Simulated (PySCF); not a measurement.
NMR shielding calculation of C$_{5}$H$_{13}$As

C$_{5}$H$_{13}$As, computed with GIAO HF/pcseg-1 NMR shielding, non-relativistic, gas phase (PySCF 2.14.0).

The geometry comes from this level: GFN2-xTB. Figures and captions count atoms from 1; the log counts them from 0 in places.

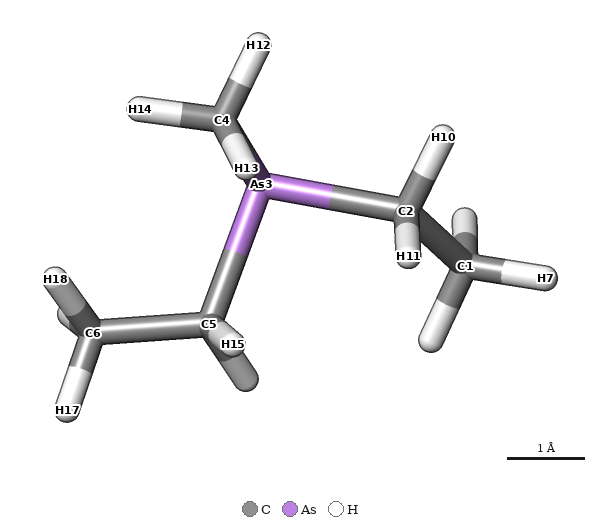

**Figure 1.** The structure (stick view, seen at a tilt; atoms are numbered from 1 in the order of the input). Bond lengths as drawn: As–C 1.98 to 1.99 Å, C–C 1.52 Å and C–H 1.09 Å.

Input
```
{"job": {"kind": "nmr", "xc": "HF", "basis": "pcseg-1", "pop": true}, "charge": 0, "multiplicity": 1}
C     -2.323937    -0.948411     1.028175
C     -1.707842     0.249416     0.316748
As     0.195421     0.542144     0.822440
C      0.479558     2.091735    -0.370544
C      0.957638    -0.833424    -0.398274
C      2.480575    -0.831128    -0.394666
H     -3.368360    -1.078640     0.745534
H     -2.274103    -0.814580     2.108839
H     -1.788259    -1.863359     0.776832
H     -2.269801     1.152404     0.572924
H     -1.776077     0.118765    -0.767204
H     -0.069480     2.955878     0.002035
H      0.140369     1.870501    -1.381840
H      1.535423     2.356702    -0.404395
H      0.582644    -0.658218    -1.410938
H      0.598019    -1.815883    -0.080517
H      2.875888    -1.595171    -1.063749
H      2.865003     0.135550    -0.718569
H      2.857518    -1.025033     0.609707
```

The first line tells a small driver script what to run in PySCF; the rest is the geometry in Å.

Run as:
```bash
OMP_NUM_THREADS=1 python <driver script> task.json out
```

What the program printed
```
final grid: 138952 points
cycle   1  E = -2430.6965569203  dE = -8.796e-02  |g| = 3.773e-01  |ddm| = 3.921e+00
cycle   2  E = -2430.7510866826  dE = -5.453e-02  |g| = 1.210e-01  |ddm| = 4.519e-01
cycle   3  E = -2430.7557003910  dE = -4.614e-03  |g| = 4.977e-02  |ddm| = 1.955e-01
cycle   4  E = -2430.7565062656  dE = -8.059e-04  |g| = 4.919e-03  |ddm| = 6.033e-02
cycle   5  E = -2430.7565199321  dE = -1.367e-05  |g| = 1.635e-03  |ddm| = 1.511e-02
cycle   6  E = -2430.7565212338  dE = -1.302e-06  |g| = 4.557e-04  |ddm| = 4.423e-03
cycle   7  E = -2430.7565213521  dE = -1.183e-07  |g| = 1.035e-04  |ddm| = 1.344e-03
cycle   8  E = -2430.7565213598  dE = -7.733e-09  |g| = 2.874e-05  |ddm| = 3.600e-04
cycle   9  E = -2430.7565213602  dE = -4.061e-10  |g| = 7.192e-06  |ddm| = 6.215e-05
converged SCF energy = -2430.7565213602

GIAO shielding tensors (ppm)
atom      isotropic    diamagn.    paramagn.     s11        s22        s33       span
  0 C      187.549     243.643     -56.094    176.350    184.531    201.765     25.415
  1 C      175.657     245.541     -69.883    161.728    171.395    193.849     32.120
  2 As    1599.787    2875.996   -1276.209   1554.968   1585.759   1658.635    103.667
  3 C      190.016     244.985     -54.969    178.670    185.338    206.039     27.369
  4 C      175.867     245.219     -69.352    157.847    176.716    193.039     35.192
  5 C      188.050     243.190     -55.140    177.016    185.213    201.922     24.906
  6 H       30.795      28.360       2.435     25.261     27.399     39.724     14.463
  7 H       31.082      29.856       1.226     25.847     29.390     38.010     12.163
  8 H       31.258      30.511       0.747     25.208     31.520     37.047     11.838
  9 H       31.147      32.593      -1.446     25.049     30.009     38.384     13.335
 10 H       31.361      32.843      -1.482     26.532     30.595     36.956     10.425
 11 H       31.369      30.607       0.762     25.792     27.887     40.427     14.635
 12 H       31.706      31.253       0.453     26.809     29.154     39.155     12.346
 13 H       31.210      30.516       0.694     25.331     28.453     39.845     14.514
 14 H       31.565      32.947      -1.381     26.590     30.756     37.350     10.761
 15 H       30.903      32.531      -1.628     24.493     30.783     37.433     12.939
 16 H       30.759      28.253       2.506     25.195     27.421     39.663     14.468
 17 H       31.254      30.138       1.117     25.172     31.269     37.322     12.150
 18 H       31.133      29.569       1.565     25.866     29.391     38.143     12.277
```

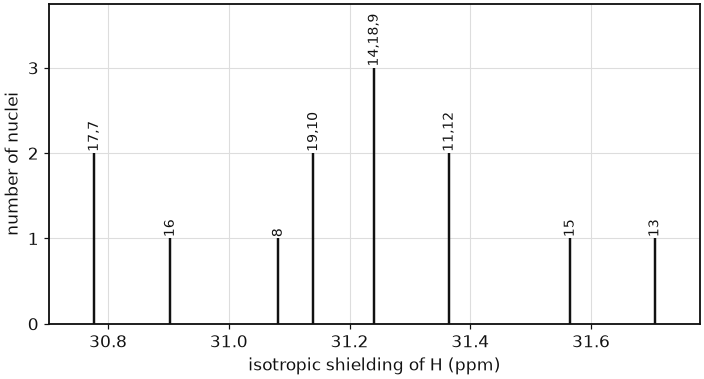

**Figure 2.** Isotropic shieldings of the hydrogen nuclei in this fixed geometry, labelled by atom number; shielding grows to the right, so chemical shift grows to the left. The least shielded is H17 (30.8 ppm), the most shielded H13 (31.7 ppm).

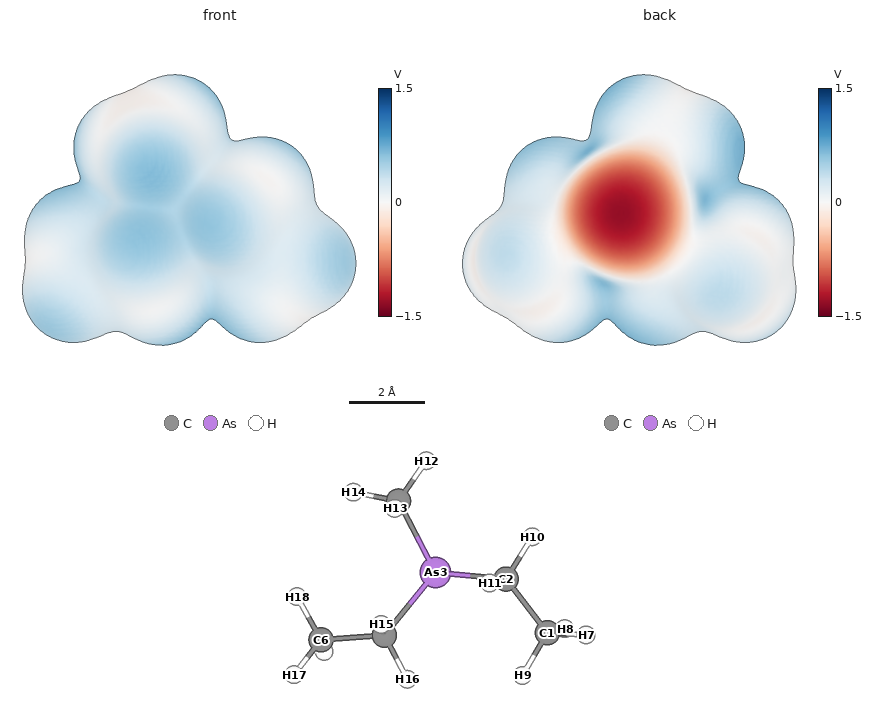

**Figure 3.** The electrostatic potential painted on the density surface at 0.002 e/bohr³, seen face on and from behind; the colour scale runs from red (negative) to blue (positive). The bare structure is drawn below in the same view.

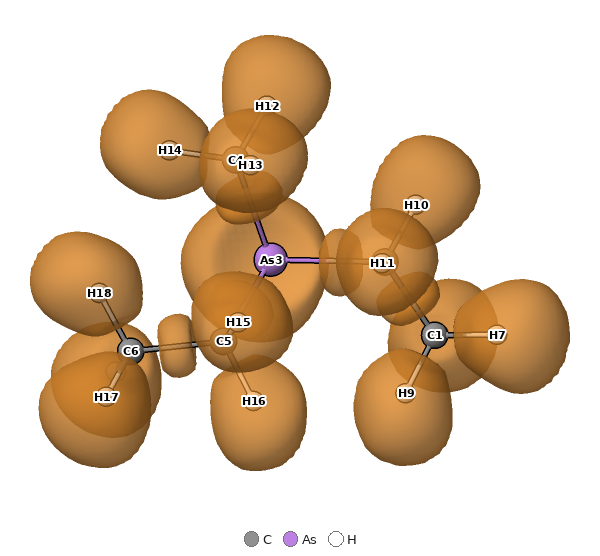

**Figure 4.** Isosurface of the electron localisation function at 0.75 (orange), seen at a tilt. Only the valence region is drawn (cores and ρ < 0.01 e/Å³ removed). Values along the shortest contacts: C–C (1.52 Å): the ELF peaks at about 0.95 between the atoms, which marks localised, shared-pair bonding. C–As (1.98 Å): the ELF peaks at about 0.95 between the atoms (a shared electron pair).

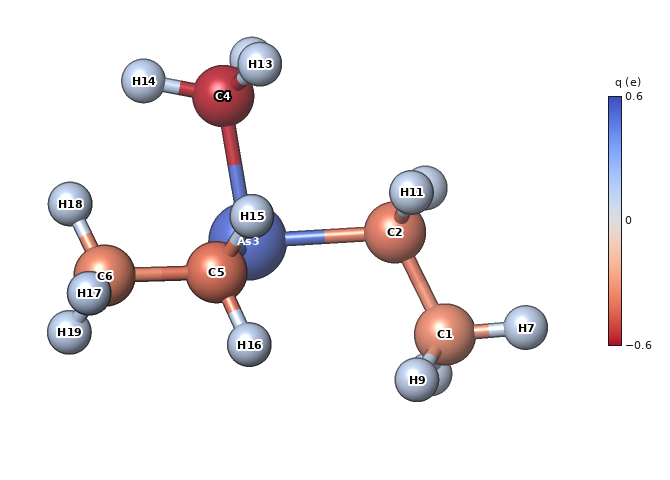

**Figure 5.** IAO charges, as the colour of each atom (ball-and-stick view, seen at a tilt; atoms are numbered from 1 in the order of the input). By element: C −0.57 to −0.35, As +0.52 and H +0.11 to +0.13 e.

Results in brief

| quantity | value |
| --- | --- |
| outcome | converged |
| total energy | −2430.756521 hartree |
| HOMO | −8.94 eV |
| LUMO | 4.07 eV |
| dipole moment | 1.18 D |
| isotropic shielding, C | 175.7 to 190.0 ppm |
| isotropic shielding, As | 1599.8 ppm |
| isotropic shielding, H | 30.8 to 31.7 ppm |
| hardware | 1 CPU thread, shared host |
| wall time | 17 s |
| peak memory | 0.72 GiB |

Notes

Settings chosen away from the usual ones: HF/pcseg-1. Spin–orbit coupling is left out, which matters for the heavy atoms.

Hardware: one thread of Arm Neoverse V2. The machine was shared with other jobs.
